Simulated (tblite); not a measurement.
## Run report: C5H12AlB, frequency calculation

- system: C5H12AlB
- method: GFN2-xTB harmonic vibrations, gas phase (tblite 0.8.0)

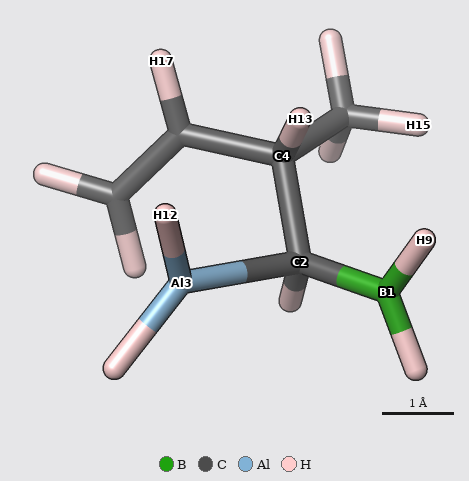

Figure 1. The structure (stick view, seen at a tilt; atoms are numbered from 1 in the order of the input). Sticks mark near contacts. Bond lengths as drawn: Al–C 2.04 Å, Al–H 1.55 Å, B–C 1.52 Å, B–H 1.17 to 1.18 Å, C–C 1.33 to 1.54 Å and C–H 1.08 to 1.10 Å.

**The input**
```
{"job": {"kind": "ir", "xc": "GFN2-xTB", "basis": "xTB"}, "charge": 0, "multiplicity": 1}
B     -1.625534    -1.703793    -0.412295
C     -0.450124    -0.734018    -0.467583
Al    -1.030506     1.033703    -1.301617
C      0.039776    -0.085954     0.839207
C      0.914245    -1.048395     1.652433
C      0.778555     1.200007     0.620738
C      1.301139     1.600708    -0.538737
H     -1.805522    -2.456927    -1.295645
H     -2.377497    -1.692801     0.491213
H      0.398995    -1.093260    -1.068230
H     -0.827614     1.450855    -2.777962
H     -1.955719     1.938487    -0.441187
H     -0.838093     0.160118     1.452865
H      1.258695    -0.581113     2.573735
H      0.343488    -1.939386     1.900514
H      1.784419    -1.344886     1.069709
H      0.877721     1.833895     1.494545
H      1.358872     0.944040    -1.401222
H      1.844900     2.527970    -0.621406
```

The first line tells a small driver script what to run in tblite; the rest is the geometry in Å.

Hardware: 1 CPU thread, shared host.

Launch command:
```bash
OMP_NUM_THREADS=1 python <driver script> task.json out
```

**What the program printed**
```
mode    cm-1     km/mol
  1      68.3      0.52
  2      93.5      0.27
  3     120.7      0.42
  4     195.5     10.05
  5     218.6      4.60
  6     226.6      3.18
  7     276.8      1.92
  8     299.8      1.20
  9     320.3      0.71
 10     334.6      0.62
 11     403.4     17.44
 12     437.1     62.52
 13     540.4    109.28
 14     554.3    282.65
 15     597.3      8.52
 16     647.9      3.74
 17     753.6    241.64
 18     769.0    108.50
 19     815.9    148.07
 20     848.0     91.25
 21     878.2    120.54
 22     898.9     53.34
 23     940.0      9.97
 24     983.1     21.80
 25    1006.6     21.79
 26    1054.1      5.59
 27    1073.0      5.19
 28    1084.6      5.83
 29    1136.9      9.64
 30    1187.8     32.32
 31    1237.6     46.57
 32    1261.0     39.21
 33    1281.3      3.34
 34    1328.4     27.69
 35    1377.4      1.08
 36    1400.3      0.90
 37    1490.9      4.49
 38    1497.3      1.55
 39    1645.0     30.60
 40    1736.0    305.31
 41    1776.6    418.81
 42    2581.7    149.85
 43    2605.7    174.04
 44    2845.8     45.80
 45    2878.2     17.22
 46    2987.1     37.10
 47    3016.3     34.89
 48    3027.8     28.66
 49    3033.5     40.93
 50    3046.5     18.81
 51    3099.9     21.27
```

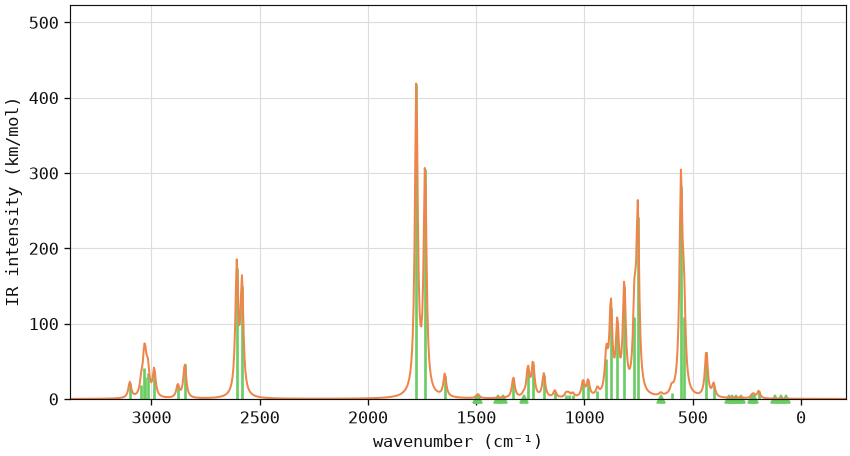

Figure 2. Harmonic infrared spectrum, unscaled: sticks (degenerate modes added up, dark ones marked on the axis) with a Lorentzian envelope of 16 cm⁻¹ full width, scaled to the tallest stick. 51 modes from 68 to 3100 cm⁻¹, none imaginary. The strongest line is at 1777 cm⁻¹ (419 km/mol).

**Summary**

| quantity | value |
| --- | --- |
| outcome | converged |
| total energy | −519.1820 eV |
| zero-point energy | 91.3770 kcal/mol |
| wall time | 0.72 s |
| peak memory | 0.18 GiB |

Hardware used: one thread of Arm Neoverse V1. The machine was shared with other jobs.
